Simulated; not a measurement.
# The band structure of blue phosphorene 3 layers

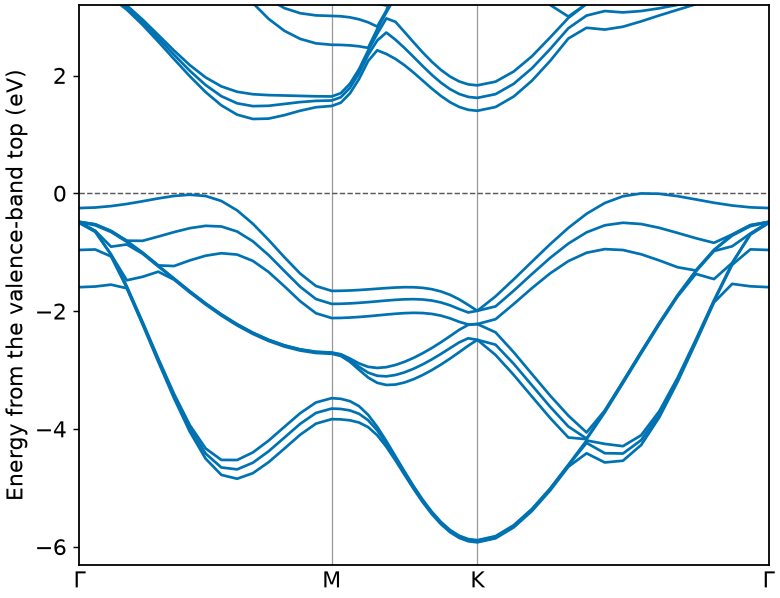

Blue phosphorene 3 layers; a = 3.249 Å in the plane. The plot shows bands computed with PBE (a plane-wave cutoff of 420 eV and 18 × 18 × 1 k-points). Zero is the top of the valence band.

Along this path the valence-band top lies between Γ and K (about 44 % of the way from Γ) and the conduction-band bottom between M and Γ (about 31 % of the way from M). That makes an indirect gap of 1.26 eV. Vertical transitions start at 1.62 eV, between M and Γ (about 44 % of the way from M). The uppermost set of filled bands, nine in number, spans 5.9 eV on these lines. Gaps from PBE tend to fall short of measured ones, often by a third or more.

```
point  highest filled (eV)  lowest empty (eV)  difference (eV)
    Γ                −0.25               3.51             3.76
    M                −1.65               1.48             3.14
    K                −1.99               1.40             3.40
```

Some of these levels lie outside the frame of the plot.

Run time: 35 s on 2 threads of AMD EPYC (Zen 3), shared host (SCF, bands and DOS, PBE-D3(BJ), P, 6 atoms, k-mesh 18×18×1, cutoff 420 eV).
